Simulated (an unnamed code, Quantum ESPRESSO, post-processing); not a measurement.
# Thickness dependence of 2H-CrSe2, part 6 of 9

What does each added layer of 2H-CrSe2 bring in screening, and what does it do to the gap?

Quantum ESPRESSO 7.5; plane-wave DFT, PBE, GBRV ultrasoft pseudopotentials; geometry by the unnamed code with PAW datasets.

So far. Step 7 (Band structure, 1 layer: no field): Along this path the valence top lies at K and the conduction bottom at K. Step 13 (Electrostatic potential, 2 layers): The slope in the vacuum is 0.100 eV/Å for an applied 0.10 V/Å, as it should be.

## Step 14: Band structure, 2 layers: no field

n2.f0.bands.in

```
&control
  prefix = 'n2.f0.bands'
  outdir = './out'
  pseudo_dir = './pseudo'
  calculation = 'bands'
  tefield = .true.
  dipfield = .true.
/
&system
  ibrav = 0
  nat = 6
  ntyp = 2
  ecutwfc = 40
  ecutrho = 200
  occupations = 'smearing'
  smearing = 'fd'
  degauss = 0.004
  edir = 3
  emaxpos = 0.97
  eopreg = 0.04
  eamp = 0.0
  nbnd = 30
/
&electrons
  conv_thr = 1e-07
  mixing_beta = 0.4
  electron_maxstep = 120
  mixing_mode = 'local-TF'
/
ATOMIC_SPECIES
  Se  78.9710  se_pbe_v1.uspp.F.UPF
  Cr  51.9961  cr_pbe_v1.5.uspp.F.UPF
CELL_PARAMETERS angstrom
  3.17194748010477 0.00000000000000 -0.00000000000000
  -1.58597374005239 2.74698709724077 0.00000000000000
  -0.00000000000000 0.00000000000000 26.83745026750000
ATOMIC_POSITIONS crystal
  Se  0.333333333333 0.666666666667 0.324486739148
  Cr  0.000000000000 -0.000000000000 0.383099019327
  Se  0.333333333333 0.666666666667 0.441684901959
  Se  -0.000000000000 -0.000000000000 0.558315100343
  Cr  0.333333333333 0.666666666667 0.616900979930
  Se  -0.000000000000 -0.000000000000 0.675513259292
K_POINTS crystal_b
4
  0.0000000000 0.0000000000 0.0000000000 12
  0.5000000000 0.0000000000 0.0000000000 12
  0.3333333333 0.3333333333 0.0000000000 12
  0.0000000000 0.0000000000 0.0000000000 1
```

Run with:

```
$ cp -r out/n2.f0.save out/n2.f0.bands.save
$ cp out/n2.f0.xml out/n2.f0.bands.xml
$ OMP_NUM_THREADS=1 mpirun -n 4 pw.x -nk 4 -in n2.f0.bands.in > n2.f0.bands.out
```

The log of the run:

```text
[banner, memory and clock lines left out]
Program PWSCF v.7.5 starts

          URL

     Presently no symmetry can be used with electric field

     Atomic positions and unit cell read from directory:
     ./out/n2.f0.bands.save/

     G-vector sticks info

     bravais-lattice index     =            0
     lattice parameter (alat)  =       5.9941  a.u.
     unit-cell volume          =    1578.0489 (a.u.)^3
     number of atoms/cell      =            6
     number of atomic types    =            2
     number of electrons       =        52.00
     number of Kohn-Sham states=           30
     kinetic-energy cutoff     =      40.0000  Ry
     charge density cutoff     =     200.0000  Ry
     Exchange-correlation=  SLA  PW   PBX  PBC
                           (   1   4   3   4   0   0   0)

     celldm(1)=   5.994112  celldm(2)=   0.000000  celldm(3)=   0.000000
     celldm(4)=   0.000000  celldm(5)=   0.000000  celldm(6)=   0.000000

     crystal axes: (cart. coord. in units of alat)
               a(1) = (   1.000000   0.000000  -0.000000 )
               a(2) = (  -0.500000   0.866025   0.000000 )
               a(3) = (  -0.000000   0.000000   8.460875 )

     reciprocal axes: (cart. coord. in units 2 pi/alat)
               b(1) = (  1.000000  0.577350  0.000000 )
               b(2) = ( -0.000000  1.154701 -0.000000 )
               b(3) = (  0.000000  0.000000  0.118191 )

     PseudoPot. # 1 for Se read from file:
     ./pseudo/se_pbe_v1.uspp.F.UPF
     Pseudo is Ultrasoft + core correction, Zval =  6.0
     Generated by new atomic code, or converted to UPF format
     Using radial grid of  877 points,  6 beta functions with:
                l(1) =   0
                l(2) =   0
                l(3) =   1
                l(4) =   1
                l(5) =   2
                l(6) =   2
     Q(r) pseudized with  8 coefficients,  rinner =    1.300   1.300   1.300
                                                       1.300   1.300

     PseudoPot. # 2 for Cr read from file:
     ./pseudo/cr_pbe_v1.5.uspp.F.UPF
     Pseudo is Ultrasoft + core correction, Zval = 14.0
     Generated by new atomic code, or converted to UPF format
     Using radial grid of  857 points,  6 beta functions with:
                l(1) =   0
                l(2) =   0
                l(3) =   1
                l(4) =   1
                l(5) =   2
                l(6) =   2
     Q(r) pseudized with  8 coefficients,  rinner =    0.950   0.950   0.950
                                                       0.950   0.950

     atomic species   valence    mass     pseudopotential
     Se                6.00    78.97100     Se( 1.00)
     Cr               14.00    51.99610     Cr( 1.00)

     No symmetry found

   Cartesian axes

     site n.     atom                  positions (alat units)
         1        Se     tau(   1) = (  -0.0000000   0.5773503   2.7454417  )
         2        Cr     tau(   2) = (   0.0000000   0.0000000   3.2413528  )
         3        Se     tau(   3) = (  -0.0000000   0.5773503   3.7370406  )
         4        Se     tau(   4) = (   0.0000000   0.0000000   4.7238341  )
         5        Cr     tau(   5) = (  -0.0000000   0.5773503   5.2195219  )
         6        Se     tau(   6) = (   0.0000000   0.0000000   5.7154331  )

     number of k points=    37  Fermi-Dirac smearing, width (Ry)=  0.0040
                       cart. coord. in units 2pi/alat
        k(    1) = (   0.0000000   0.0000000   0.0000000), wk =   0.0540541
        k(    2) = (   0.0416667   0.0240563   0.0000000), wk =   0.0540541
        k(    3) = (   0.0833333   0.0481125   0.0000000), wk =   0.0540541
        k(    4) = (   0.1250000   0.0721688   0.0000000), wk =   0.0540541
        k(    5) = (   0.1666667   0.0962250   0.0000000), wk =   0.0540541
        k(    6) = (   0.2083333   0.1202813   0.0000000), wk =   0.0540541
        k(    7) = (   0.2500000   0.1443376   0.0000000), wk =   0.0540541
        k(    8) = (   0.2916667   0.1683938   0.0000000), wk =   0.0540541
        k(    9) = (   0.3333333   0.1924501   0.0000000), wk =   0.0540541
        k(   10) = (   0.3750000   0.2165064   0.0000000), wk =   0.0540541
        k(   11) = (   0.4166667   0.2405626   0.0000000), wk =   0.0540541
        k(   12) = (   0.4583333   0.2646189   0.0000000), wk =   0.0540541
        k(   13) = (   0.5000000   0.2886751   0.0000000), wk =   0.0540541
        k(   14) = (   0.4861111   0.3127314   0.0000000), wk =   0.0540541
        k(   15) = (   0.4722222   0.3367877   0.0000000), wk =   0.0540541
        k(   16) = (   0.4583333   0.3608439   0.0000000), wk =   0.0540541
        k(   17) = (   0.4444444   0.3849002   0.0000000), wk =   0.0540541
        k(   18) = (   0.4305556   0.4089564   0.0000000), wk =   0.0540541
        k(   19) = (   0.4166667   0.4330127   0.0000000), wk =   0.0540541
        k(   20) = (   0.4027778   0.4570690   0.0000000), wk =   0.0540541
        k(   21) = (   0.3888889   0.4811252   0.0000000), wk =   0.0540541
        k(   22) = (   0.3750000   0.5051815   0.0000000), wk =   0.0540541
        k(   23) = (   0.3611111   0.5292377   0.0000000), wk =   0.0540541
        k(   24) = (   0.3472222   0.5532940   0.0000000), wk =   0.0540541
        k(   25) = (   0.3333333   0.5773503   0.0000000), wk =   0.0540541
        k(   26) = (   0.3055556   0.5292377   0.0000000), wk =   0.0540541
        k(   27) = (   0.2777778   0.4811252   0.0000000), wk =   0.0540541
        k(   28) = (   0.2500000   0.4330127   0.0000000), wk =   0.0540541
        k(   29) = (   0.2222222   0.3849002   0.0000000), wk =   0.0540541
        k(   30) = (   0.1944444   0.3367877   0.0000000), wk =   0.0540541
        k(   31) = (   0.1666667   0.2886751   0.0000000), wk =   0.0540541
        k(   32) = (   0.1388889   0.2405626   0.0000000), wk =   0.0540541
        k(   33) = (   0.1111111   0.1924501   0.0000000), wk =   0.0540541
        k(   34) = (   0.0833333   0.1443376   0.0000000), wk =   0.0540541
        k(   35) = (   0.0555556   0.0962250   0.0000000), wk =   0.0540541
        k(   36) = (   0.0277778   0.0481125   0.0000000), wk =   0.0540541
        k(   37) = (   0.0000000   0.0000000   0.0000000), wk =   0.0540541

     Dense  grid:    75619 G-vectors     FFT dimensions: (  27,  27, 240)

     Smooth grid:    53677 G-vectors     FFT dimensions: (  25,  25, 216)

     Check: negative core charge=   -0.000002

     The potential is recalculated from file :
     ./out/n2.f0.bands.save/charge-density

     negative rho (up, down):  6.240E-03 0.000E+00

     Adding external electric field

     Computed dipole along edir(3) :
        Dipole                0.0000 Ry au,          0.0000 Debye
[...]
1.1760   1.2705   2.8049   2.8251   3.0156   3.1047

          k = 0.4722 0.3368 0.0000 (  6738 PWs)   bands (ev):

   -69.7351 -69.7351 -41.1417 -41.1417 -41.1208 -41.1208 -41.0783 -41.0783
   -10.9704 -10.9090 -10.3676 -10.3019  -4.4422  -4.3249  -3.4329  -3.4292
    -2.0749  -1.7369  -0.6113  -0.5791   0.0683   0.1144   0.5405   0.6520
     1.2855   1.3745   2.8220   2.8250   3.0222   3.1181

          k = 0.4583 0.3608 0.0000 (  6758 PWs)   bands (ev):

   -69.7350 -69.7350 -41.1407 -41.1407 -41.1206 -41.1206 -41.0803 -41.0803
   -10.9483 -10.8886 -10.3482 -10.2843  -4.3882  -4.2724  -3.4039  -3.4020
    -2.0606  -1.7301  -0.7011  -0.6823   0.0597   0.1257   0.2394   0.3567
     1.3654   1.4520   2.8220   2.8391   3.0424   3.1431

          k = 0.4444 0.3849 0.0000 (  6766 PWs)   bands (ev):

   -69.7349 -69.7349 -41.1393 -41.1393 -41.1204 -41.1204 -41.0830 -41.0830
   -10.9185 -10.8612 -10.3222 -10.2608  -4.3130  -4.1994  -3.3697  -3.3599
    -2.0430  -1.7228  -0.8212  -0.8130  -0.1371   0.0064   0.0896   0.1502
     1.4257   1.5110   2.8128   2.8429   3.0868   3.1818

          k = 0.4306 0.4090 0.0000 (  6782 PWs)   bands (ev):

   -69.7348 -69.7348 -41.1375 -41.1375 -41.1202 -41.1202 -41.0862 -41.0862
   -10.8821 -10.8281 -10.2905 -10.2326  -4.2169  -4.1061  -3.3282  -3.3079
    -2.0250  -1.7176  -0.9678  -0.9639  -0.4961  -0.3455   0.0821   0.1478
     1.4755   1.5592   2.7955   2.8288   3.1564   3.2346

          k = 0.4167 0.4330 0.0000 (  6788 PWs)   bands (ev):

   -69.7347 -69.7347 -41.1355 -41.1355 -41.1199 -41.1199 -41.0900 -41.0900
   -10.8408 -10.7910 -10.2547 -10.2012  -4.1004  -3.9933  -3.2813  -3.2478
    -2.0117  -1.7199  -1.1433  -1.1290  -0.8517  -0.7060   0.0790   0.1436
     1.5210   1.6025   2.7698   2.8005   3.2434   3.2992

          k = 0.4028 0.4571 0.0000 (  6798 PWs)   bands (ev):

   -69.7346 -69.7346 -41.1331 -41.1331 -41.1197 -41.1197 -41.0941 -41.0941
   -10.7966 -10.7520 -10.2164 -10.1684  -3.9642  -3.8617  -3.2319  -3.1826
    -2.0131  -1.7422  -1.3805  -1.3093  -1.1332  -1.0396   0.0753   0.1336
     1.5659   1.6445   2.7368   2.7627   3.3370   3.3717

          k = 0.3889 0.4811 0.0000 (  6800 PWs)   bands (ev):

   -69.7344 -69.7344 -41.1304 -41.1304 -41.1194 -41.1194 -41.0984 -41.0984
   -10.7518 -10.7135 -10.1779 -10.1366  -3.8091  -3.7125  -3.1840  -3.1165
    -2.0508  -1.8418  -1.6421  -1.5251  -1.2991  -1.2838   0.0706   0.1190
     1.6111   1.6866   2.6988   2.7193   3.4127   3.4473

          k = 0.3750 0.5052 0.0000 (  6796 PWs)   bands (ev):

   -69.7343 -69.7343 -41.1277 -41.1276 -41.1192 -41.1192 -41.1027 -41.1027
   -10.7095 -10.6787 -10.1415 -10.1082  -3.6366  -3.5478  -3.1424  -3.0556
    -2.1668  -2.1158  -1.7666  -1.7369  -1.4143  -1.3927   0.0657   0.1018
     1.6555   1.7283   2.6592   2.6744   3.3802   3.5204

          k = 0.3611 0.5292 0.0000 (  6808 PWs)   bands (ev):

   -69.7342 -69.7342 -41.1248 -41.1248 -41.1190 -41.1190 -41.1067 -41.1067
   -10.6728 -10.6509 -10.1100 -10.0863  -3.4495  -3.3718  -3.1123  -3.0076
    -2.4232  -2.3745  -1.8656  -1.8470  -1.4728  -1.4410   0.0614   0.0847
     1.6951   1.7660   2.6229   2.6332   3.3251   3.5841

          k = 0.3472 0.5533 0.0000 (  6818 PWs)   bands (ev):

   -69.7342 -69.7342 -41.1224 -41.1224 -41.1189 -41.1189 -41.1100 -41.1100
   -10.6456 -10.6339 -10.0863 -10.0737  -3.2573  -3.1987  -3.0972  -2.9806
    -2.6951  -2.5974  -1.9253  -1.9058  -1.4886  -1.4660   0.0596   0.0704
     1.7238   1.7939   2.5969   2.6023   3.2931   3.6247

          k = 0.3333 0.5774 0.0000 (  6792 PWs)   bands (ev):

   -69.7341 -69.7341 -41.1212 -41.1212 -41.1188 -41.1188 -41.1114 -41.1114
   -10.6315 -10.6315 -10.0733 -10.0733  -3.1290  -3.1006  -3.1006  -2.9767
    -2.8443  -2.7140  -1.9345  -1.9345  -1.4818  -1.4817   0.0618   0.0618
     1.7347   1.8047   2.5888   2.5888   3.2834   3.6246

          k = 0.3056 0.5292 0.0000 (  6812 PWs)   bands (ev):

   -69.7342 -69.7342 -41.1241 -41.1241 -41.1190 -41.1190 -41.1072 -41.1072
   -10.6842 -10.6576 -10.1192 -10.0899  -3.3853  -3.3213  -3.0855  -2.9752
    -2.4731  -2.3945  -1.9167  -1.8429  -1.5039  -1.4390   0.0719   0.0857
     1.6897   1.7581   2.6260   2.6430   3.3092   3.5618

          k = 0.2778 0.4811 0.0000 (  6804 PWs)   bands (ev):

   -69.7346 -69.7346 -41.1268 -41.1268 -41.1197 -41.1197 -41.1001 -41.1001
   -10.8278 -10.7724 -10.2366 -10.1745  -3.5400  -3.4735  -3.0043  -2.9141
    -1.9912  -1.9371  -1.8554  -1.6865  -1.4886  -1.3592   0.1326   0.1448
     1.5834   1.6439   2.7220   2.7678   3.2741   3.4371

          k = 0.2500 0.4330 0.0000 (  6776 PWs)   bands (ev):

   -69.7352 -69.7352 -41.1265 -41.1265 -41.1209 -41.1209 -41.0928 -41.0927
   -11.0606 -10.9781 -10.4233 -10.3280  -3.4989  -3.4279  -2.7991  -2.7244
    -2.0148  -1.7775  -1.4110  -1.3447  -1.3100  -1.1960   0.2413   0.2522
     1.4719   1.5169   2.8138   2.9089   3.0657   3.2614

          k = 0.2222 0.3849 0.0000 (  6770 PWs)   bands (ev):

   -69.7360 -69.7360 -41.1228 -41.1228 -41.1226 -41.1226 -41.0856 -41.0856
   -11.3612 -11.2562 -10.6632 -10.5375  -3.3037  -3.1980  -2.4895  -2.4029
    -2.1565  -1.8607  -1.2525  -1.0141  -0.8008  -0.7688   0.3644   0.4238
     1.3841   1.4110   2.7905   3.0002   3.0175   3.1093

          k = 0.1944 0.3368 0.0000 (  6734 PWs)   bands (ev):

   -69.7371 -69.7371 -41.1248 -41.1247 -41.1158 -41.1158 -41.0790 -41.0790
   -11.6980 -11.5759 -10.9325 -10.7808  -3.1034  -2.8405  -2.3500  -2.1366
    -1.9540  -1.8401  -1.0803  -0.7902  -0.2902  -0.2831   0.4933   0.6233
     1.3153   1.3303   2.7439   3.0167   3.0795   3.1641

          k = 0.1667 0.2887 0.0000 (  6730 PWs)   bands (ev):

   -69.7383 -69.7383 -41.1272 -41.1272 -41.1062 -41.1062 -41.0730 -41.0730
   -12.0401 -11.9060 -11.2074 -11.0345  -3.1799  -2.5953  -2.0871  -2.0791
    -1.5154  -1.3593  -0.8485  -0.5491   0.1073   0.1078   0.6064   0.8173
     1.2647   1.2822   2.8226   3.0953   3.2278   3.3024

          k = 0.1389 0.2406 0.0000 (  6726 PWs)   bands (ev):

   -69.7396 -69.7396 -41.1297 -41.1297 -41.0950 -41.0950 -41.0679 -41.0679
   -12.3625 -12.2200 -11.4674 -11.2777  -3.4332  -2.7606  -1.6318  -1.5897
    -1.1893  -0.8324  -0.4702  -0.2636   0.3206   0.3274   0.6930   0.9709
     1.2682   1.3253   3.0144   3.2376   3.3467   3.4880

          k = 0.1111 0.1925 0.0000 (  6696 PWs)   bands (ev):

   -69.7408 -69.7408 -41.1322 -41.1322 -41.0833 -41.0833 -41.0637 -41.0637
   -12.6464 -12.4984 -11.6971 -11.4946  -3.7032  -3.0033  -1.0880  -1.0656
    -1.0062  -0.4024   0.0049   0.0974   0.3515   0.3611   0.7569   1.0547
     1.3289   1.4920   3.3114   3.4448   3.4753   3.7560

          k = 0.0833 0.1443 0.0000 (  6678 PWs)   bands (ev):

   -69.7419 -69.7419 -41.1344 -41.1344 -41.0725 -41.0725 -41.0604 -41.0604
   -12.8786 -12.7271 -11.8853 -11.6734  -3.9388  -3.2232  -0.9204  -0.5875
    -0.5646  -0.0880   0.2884   0.2999   0.4266   0.4664   0.8104   1.0694
     1.3847   1.6882   3.7243   3.7628   3.7629   3.9259

          k = 0.0556 0.0962 0.0000 (  6654 PWs)   bands (ev):

   -69.7427 -69.7427 -41.1362 -41.1362 -41.0638 -41.0638 -41.0580 -41.0580
   -13.0502 -12.8965 -12.0246 -11.8061  -4.1182  -3.3933  -0.8650  -0.1924
    -0.1782   0.1647   0.2164   0.2251   0.7081   0.7309   0.8605   1.0263
     1.4076   1.8280   4.1581   4.1685   4.2234   4.2587

          k = 0.0278 0.0481 0.0000 (  6650 PWs)   bands (ev):

   -69.7433 -69.7433 -41.1373 -41.1373 -41.0581 -41.0581 -41.0566 -41.0566
   -13.1553 -13.0005 -12.1099 -11.8877  -4.2298  -3.5000  -0.8379   0.0581
     0.0673   0.1629   0.1706   0.3621   0.8569   0.8737   0.9011   0.9494
     1.4094   1.8954   4.5095   4.5589   4.6425   4.6492

          k = 0.0000 0.0000 0.0000 (  6667 PWs)   bands (ev):

   -69.7435 -69.7435 -41.1376 -41.1376 -41.0562 -41.0562 -41.0562 -41.0562
   -13.1906 -13.0355 -12.1387 -11.9152  -4.2676  -3.5362  -0.8300   0.1437
     0.1437   0.1512   0.1512   0.4495   0.9016   0.9016   0.9173   0.9173
     1.4075   1.9134   4.6624   4.6624   4.7288   4.7288

     XML data file, pseudopotentials, collected wavefunctions

[key lines of the parts left out:]
Dipole field          0.0000 Ry au,
```

Numbers from this step:

```
dipole along the normal              : 0 e·Å
valence top, on the run's zero       : 1.913 eV
conduction bottom, on the run's zero : 2.589 eV
gap by band count                    : 0.6754 eV
```

Band numbers count within the set of bands kept for display. Electronic bands along the path, in eV, zero at the highest filled level of the SCF mesh; v1 is the highest filled band, c1 the lowest empty one:

```csv
point,v4,v3,v2,v1,c1,c2,c3,c4
Γ,-1.00,-1.00,-0.51,0.00,2.75,2.75,2.82,2.82
M,-0.95,-0.87,-0.85,-0.74,0.88,0.91,1.10,1.19
K,-1.85,-1.85,-0.18,-0.11,0.68,0.68,1.37,1.71
Γ,-1.00,-1.00,-0.51,0.00,2.75,2.75,2.82,2.82
```

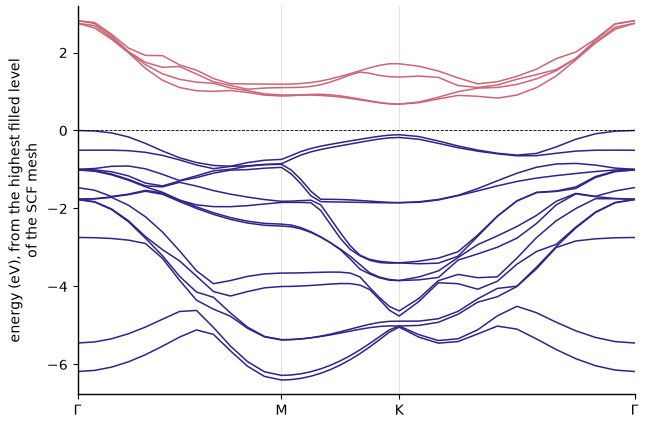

Electronic bands along the path; lines of filled and empty bands in two colours.

Along this path the valence top lies at Γ and the conduction bottom at K.

## Step 15: Polarisability from the dipole between 0 and 0.1 V/A, 2 layers

Read from the output:

| Quantity | Value |
| --- | --- |
| polarisability a cell | 7.723 Å³ |
| sheet polarisability 4πα/A | 11.14 Å |

Change of the potential energy, second field less first against z:

```csv
z (Å),"change of the potential energy, second field less first (eV)"
0,-0.392
2,-0.584
4,-0.385
6,-0.186
8,-0.0461
10,-0.0341
12,-0.0278
14,0.0167
16,0.0301
18,0.0357
20,0.110
22,0.302
24,0.502
26,0.685
```

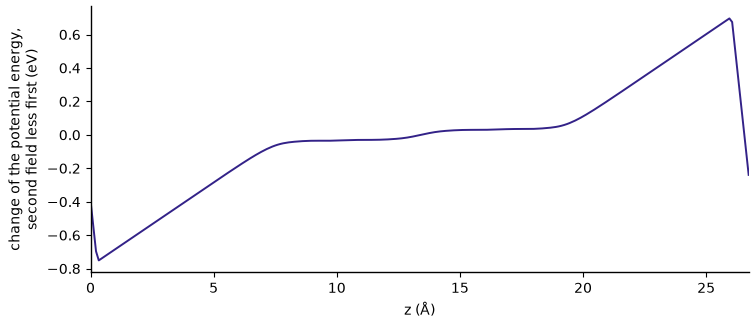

Change of the potential energy, second field less first, plotted against z.

(Continued in part 7 of 9.)

[Logs are printed without paths, hosts, clocks, repeated set-up lines and the standing remarks that a program may print on its own settings, such as how far it seeks lower states.]

[Hosts, paths, dates, database ids (printed as entryN), source tags and the programs' standing remarks are cut or masked in the printed files.]

[Maps of the electrostatic potential energy from the unnamed code leave out the sawtooth potential of an applied field or a dipole correction, so their vacuum need not be flat; planar profiles and work functions include it.]
